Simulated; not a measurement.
The system is Pd(100).

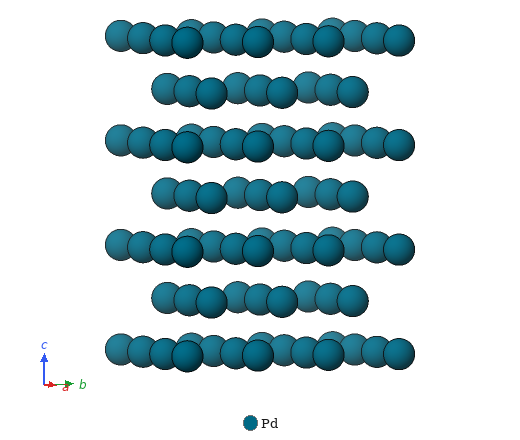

The structure (palladium blue). 3×3×1 cells are drawn. Some periodic images of atoms are drawn too.

The cell holds 7 atoms: 7 Pd. Cell: a = 2.751 Å, b = 2.751 Å, c = 29.670 Å, α = 90.0°, β = 90.0°, γ = 90.0°. Vacuum lies along c.

```
Pd
1.0
     2.75065    0.00000    0.00000
     0.00000    2.75065    0.00000
     0.00000    0.00000   29.67000
Pd
7
Direct
  0.00000 0.00000 0.30334
  0.50000 0.50000 0.36889
  0.00000 0.00000 0.43445
  0.50000 0.50000 0.50000
  0.00000 0.00000 0.56555
  0.50000 0.50000 0.63111
  0.00000 0.00000 0.69666
```

Method: plane-wave DFT, PBE, built-in PAW. Settings: metal Pd, face 100, setting PBE, built-in PAW (420 eV).

Running mean over 1.945 Å of the planar mean; the ramp of the sawtooth is left out.

Give the electron's electrostatic potential energy less the Fermi level against z at this level of theory.

In the vacuum the potential turns flat, and its height over the Fermi level, 5.09 eV, is the work function of the face beside that plateau.

Electron's electrostatic potential energy less the Fermi level against z:

```tsv
z (Å)	electron's electrostatic potential energy less the Fermi level (eV)
5.0	5.08
7.5	2.69
10.0	-8.47
12.5	-8.68
15.0	-8.67
17.5	-8.67
20.0	-8.44
22.5	4.16
25.0	5.08
```

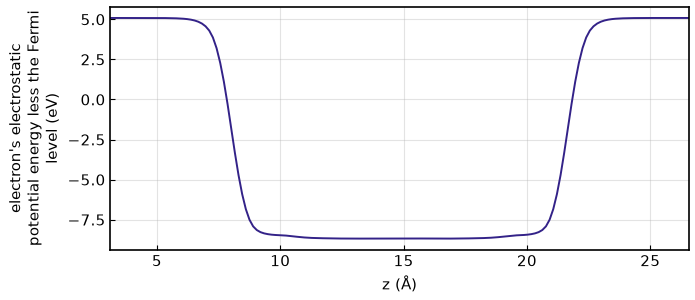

Electron's electrostatic potential energy less the Fermi level, plotted against z.

Wall times in the study that this comes from, which may hold more runs than are used here (Pd, 7 atoms, k-mesh 15×15×1), all on 4 threads of Arm Neoverse N1, shared host:

| run | level | cutoff | wall time |
| --- | --- | --- | --- |
| SCF | PBE | 420 eV | 50 s |
| SCF | LDA | 420 eV | 59 s |
| SCF | PBEsol | 420 eV | 57 s |
| SCF | RPBE | 420 eV | 60 s |
| SCF | r2SCAN | 500 eV | 3 min |
| SCF | PBE | 1110 eV | 4.2 min |
| SCF | PBE | 1115.7 eV | 3.4 min |
| SCF | LDA | 1115.7 eV | 3.5 min |
| relaxation of atoms | PBE | 420 eV | 2 min |
| SCF | PBE, spin-orbit | 420 eV | 7.4 min |
| SCF (altered settings) | PBE | 420 eV | 69 s |

[Logs are printed without paths, hosts, clocks, repeated set-up lines and the standing remarks that a program may print on its own settings, such as how far it seeks lower states.]

[Hosts, paths, dates, database ids (printed as entryN), source tags and the programs' standing remarks are cut or masked in the printed files.]

[Maps of the electrostatic potential energy from the program leave out the sawtooth potential of an applied field or a dipole correction, so their vacuum need not be flat; planar profiles and work functions include it.]
